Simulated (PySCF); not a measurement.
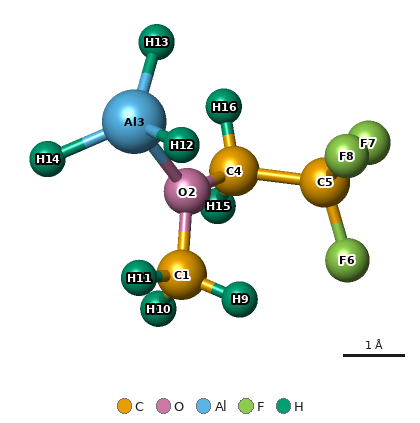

Figure 1. The structure as given in the input (ball-and-stick view, seen at a tilt; atoms are numbered from 1 in the order of the input). Sticks mark near contacts.

**C$_{3}$H$_{8}$AlF$_{3}$O: spin–spin coupling calculation**

C$_{3}$H$_{8}$AlF$_{3}$O, computed with CAM-B3LYP/def2-SVPD indirect spin-spin coupling, non-relativistic, gas phase (PySCF 2.14.0).

The geometry comes from this level: GFN2-xTB. It belongs to a series of runs on one base structure; here: CAM-B3LYP/def2-SVPD; conv 1e-06; guess vsap. Figures and captions count atoms from 1; the log counts them from 0 in places.

Input file:
```
{"job": {"kind": "j", "xc": "CAM-B3LYP", "basis": "def2-SVPD", "scf": {"conv": 1e-06, "guess": "vsap"}}, "charge": 0, "multiplicity": 1}
C      0.344055     1.507646     0.246739
O      0.479110     0.142692    -0.108643
Al     1.942178    -0.752171     0.713697
C     -0.505159    -0.390329    -0.941581
C     -1.851521    -0.562734    -0.228244
F     -2.518909     0.598085    -0.108777
F     -2.648200    -1.386528    -0.916275
F     -1.710142    -1.057656     0.997037
H     -0.535444     1.681074     0.868829
H      0.303561     2.135140    -0.646955
H      1.242557     1.740326     0.820521
H      1.537376    -0.544980     2.215934
H      1.660838    -2.131120    -0.001055
H      3.063447     0.191531     0.135692
H     -0.662549     0.225574    -1.836442
H     -0.148795    -1.387606    -1.221887
```

The first line tells a small driver script what to run in PySCF; the rest is the geometry in Å.

Launch command:
```bash
OMP_NUM_THREADS=1 python <driver script> task.json out
```

Output:
```
final grid: 134512 points
cycle   1  E = -726.3629254365  dE =  7.683e+00  |g| = 4.866e+00  |ddm| = 2.610e+02
cycle   2  E = -666.0798953316  dE =  6.028e+01  |g| = 1.622e+01  |ddm| = 2.616e+02
cycle   3  E = -723.7477220959  dE = -5.767e+01  |g| = 6.081e+00  |ddm| = 5.938e+01
cycle   4  E = -734.7709613837  dE = -1.102e+01  |g| = 2.068e+00  |ddm| = 8.633e+00
cycle   5  E = -735.5912456285  dE = -8.203e-01  |g| = 8.217e-01  |ddm| = 4.640e+00
cycle   6  E = -735.7012845261  dE = -1.100e-01  |g| = 3.907e-01  |ddm| = 1.034e+00
cycle   7  E = -735.7253894363  dE = -2.410e-02  |g| = 1.444e-01  |ddm| = 4.482e-01
cycle   8  E = -735.7291194541  dE = -3.730e-03  |g| = 5.574e-02  |ddm| = 2.095e-01
cycle   9  E = -735.7296354666  dE = -5.160e-04  |g| = 9.481e-03  |ddm| = 7.791e-02
cycle  10  E = -735.7296501568  dE = -1.469e-05  |g| = 3.348e-03  |ddm| = 1.657e-02
cycle  11  E = -735.7296518806  dE = -1.724e-06  |g| = 1.157e-03  |ddm| = 4.224e-03
cycle  12  E = -735.7296521188  dE = -2.382e-07  |g| = 1.676e-04  |ddm| = 1.721e-03
converged SCF energy = -735.7296521188

Indirect spin-spin couplings (Hz)
  i      j    bonds     total        FC       PSO       DSO        SD
  0 C    1 O    1      8.372    10.152    -1.618    -0.163         -
  0 C    2 Al   2      2.434     2.530    -0.076    -0.019         -
  0 C    3 C    2     -2.160    -1.937    -0.222    -0.001         -
  0 C    4 C    3     -0.129    -0.145    -0.041     0.058         -
  0 C    5 F    4     10.008    10.237    -0.181     0.205    -0.253
  0 C    7 F    4      0.461     0.425     0.136     0.004    -0.104
  0 C    8 H    1    190.732   189.884    -0.112     0.959         -
  0 C    9 H    1    184.291   183.403    -0.009     0.898         -
  0 C   10 H    1    185.396   184.522    -0.023     0.896         -
  0 C   11 H    3      2.263     2.222    -0.043     0.083         -
  0 C   12 H    3      5.125     5.338     0.169    -0.382         -
  0 C   13 H    3      3.801     3.759    -0.043     0.085         -
  0 C   14 H    3      3.012     2.941    -0.022     0.093         -
  0 C   15 H    3      9.018     9.196     0.364    -0.542         -
  1 O    3 C    1      4.460     5.133    -0.480    -0.194         -
  1 O    4 C    2     -3.675    -4.034     0.431    -0.072         -
  1 O    5 F    3      1.358     0.393     0.775    -0.023     0.213
  1 O    6 F    3     -4.553    -4.708     1.201     0.138    -1.185
  1 O    7 F    3      1.800     0.840     1.204    -0.141    -0.102
  1 O    8 H    2     -2.694    -2.270    -0.417    -0.006         -
  1 O    9 H    2     -2.360    -1.879    -0.496     0.015         -
  1 O   10 H    2     -6.738    -5.917    -0.752    -0.069         -
  1 O   11 H    2     -8.336    -8.341     0.087    -0.082         -
  1 O   12 H    2    -11.449   -11.408     0.080    -0.120         -
  1 O   13 H    2    -10.309   -10.302     0.089    -0.095         -
  1 O   14 H    2     -2.713    -2.294    -0.407    -0.011         -
  1 O   15 H    2     -5.893    -5.259    -0.525    -0.108         -
  2 Al   3 C    2      1.776     2.148    -0.347    -0.025         -
  2 Al   4 C    3      0.019     0.036    -0.015    -0.003         -
  2 Al   5 F    4      2.041     1.984     0.279    -0.215    -0.007
  2 Al   6 F    4     -0.534    -0.413     0.107    -0.191    -0.038
  2 Al   7 F    4      4.443     4.504    -0.098     0.074    -0.037
  2 Al   8 H    3      0.212     0.357     0.093    -0.238         -
  2 Al   9 H    3      0.536     0.695     0.170    -0.329         -
  2 Al  10 H    3      1.498     1.453    -0.206     0.250         -
  2 Al  11 H    1    189.917   190.988    -1.388     0.318         -
  2 Al  12 H    1    171.137   172.106    -1.299     0.330         -
  2 Al  13 H    1    178.859   179.925    -1.372     0.305         -
  2 Al  14 H    3      0.731     0.940     0.124    -0.332         -
  2 Al  15 H    3      0.547     0.583    -0.181     0.146         -
  3 C    4 C    1    133.784   134.381    -1.049     0.452         -
  3 C    5 F    2     62.492    62.660    -1.741     0.156     1.417
  3 C    6 F    2     94.446    97.470    -3.066     0.172    -0.130
  3 C    7 F    2     57.609    58.934    -2.510     0.154     1.031
  3 C    8 H    3      0.615     0.650    -0.069     0.033         -
  3 C    9 H    3      2.113     2.073    -0.069     0.109         -
  3 C   10 H    3      9.969    10.127     0.349    -0.508         -
  3 C   11 H    3      1.259     1.378     0.079    -0.198         -
  3 C   12 H    3      5.012     4.915    -0.155     0.252         -
  3 C   13 H    3      1.256     1.375     0.082    -0.201         -
  3 C   14 H    1    190.560   189.537    -0.273     1.296         -
  3 C   15 H    1    188.466   187.443    -0.269     1.293         -
  4 C    5 F    1   -390.123  -372.831   -26.076     1.547     7.238
  4 C    6 F    1   -391.593  -371.389   -28.489     1.507     6.779
  4 C    7 F    1   -399.039  -374.914   -31.602     1.561     5.915
  4 C    8 H    4      0.672     0.555    -0.312     0.429         -
  4 C    9 H    4      0.609     0.581    -0.005     0.033         -
  4 C   10 H    4     -0.331    -0.295     0.166    -0.202         -
  4 C   13 H    4      0.534     0.607     0.099    -0.171         -
  4 C   14 H    2     -4.183    -4.382    -0.234     0.433         -
  4 C   15 H    2     -8.113    -8.347    -0.224     0.457         -
  5 F    6 F    2    367.224   346.902   -19.152    -0.135    39.609
  5 F    7 F    2    324.768   318.312   -30.613    -0.043    37.113
  5 F    8 H    5      8.639     8.924    -2.598     2.116     0.196
  5 F    9 H    5     -1.015    -0.713    -0.685     0.439    -0.056
  5 F   10 H    5      3.950     4.164     0.573    -0.826     0.039
  5 F   12 H    5      0.748     1.034     0.567    -0.853    -0.000
  5 F   13 H    5     -0.465    -0.125     0.476    -0.784    -0.031
  5 F   14 H    3      5.218     5.225    -0.127     0.619    -0.499
  5 F   15 H    3     32.751    34.002     0.708    -1.852    -0.107
  6 F    7 F    2    341.080   313.482   -10.605    -0.185    38.388
  6 F    9 H    5     -0.397    -0.024     0.573    -0.947     0.002
  6 F   10 H    5      1.047     1.548     0.862    -1.391     0.028
  6 F   11 H    5     -0.189     0.104     0.461    -0.742    -0.012
  6 F   13 H    5      0.459     0.812     0.492    -0.872     0.026
  6 F   14 H    3     -2.650    -2.277    -0.031     0.009    -0.351
  6 F   15 H    3      4.647     5.279    -0.600     0.689    -0.721
  7 F    8 H    5      0.642     0.271    -0.532     1.028    -0.125
  7 F    9 H    5     -0.232     0.007     0.941    -1.045    -0.135
  7 F   10 H    5     -0.348    -0.130     0.408    -0.588    -0.037
  7 F   11 H    5      5.973     5.759    -0.743     0.887     0.070
  7 F   12 H    5      1.327     1.347    -0.500     0.496    -0.016
  7 F   13 H    5      0.746     1.355     0.213    -0.809    -0.014
  7 F   14 H    3     22.814    24.073     0.643    -1.917     0.015
  7 F   15 H    3     -0.460    -0.709     0.381     0.038    -0.170
  8 H    9 H    2     -9.149    -8.734     1.610    -2.025         -
  8 H   10 H    2    -12.673   -12.330     1.588    -1.931         -
  8 H   11 H    4      0.189    -0.054    -0.179     0.422         -
  8 H   12 H    4     -0.355     0.195     0.746    -1.296         -
  8 H   13 H    4     -0.452    -0.111     0.780    -1.121         -
  8 H   14 H    4      0.566     0.642     0.341    -0.417         -
  8 H   15 H    4     -0.844    -0.363     1.396    -1.877         -
  9 H   10 H    2    -13.089   -12.662     1.728    -2.155         -
  9 H   11 H    4     -0.275     0.125     0.895    -1.294         -
  9 H   14 H    4      0.632     0.054    -1.318     1.896         -
  9 H   15 H    4     -0.448    -0.091     1.145    -1.503         -
 10 H   11 H    4      0.468    -0.045    -0.814     1.328         -
 10 H   12 H    4     -0.452     0.569     0.458    -1.479         -
 10 H   14 H    4     -0.302     0.058     1.207    -1.566         -
 11 H   12 H    2     10.492    12.090     0.130    -1.728         -
 11 H   13 H    2     13.587    15.064     0.172    -1.649         -
 11 H   15 H    4     -0.515    -0.011     0.238    -0.742         -
 12 H   13 H    2     10.368    11.913     0.154    -1.699         -
 12 H   14 H    4     -0.167    -0.060     0.573    -0.680         -
 13 H   14 H    4     -0.219    -0.045     0.381    -0.556         -
 14 H   15 H    2    -13.768   -13.507     1.175    -1.436         -
```

Results in brief:

- outcome: converged
- total energy: −735.729652 hartree
- HOMO: −8.96 eV
- LUMO: 0.68 eV
- dipole moment: 4.11 D
- hardware: 1 CPU thread, shared host
- wall time: 1.7 min
- peak memory: 1.1 GiB

Notes:

Settings chosen away from the usual ones: CAM-B3LYP/def2-SVPD; conv 1e-06; guess vsap.

Hardware: one thread of Arm Neoverse V1. The machine was shared with other jobs.
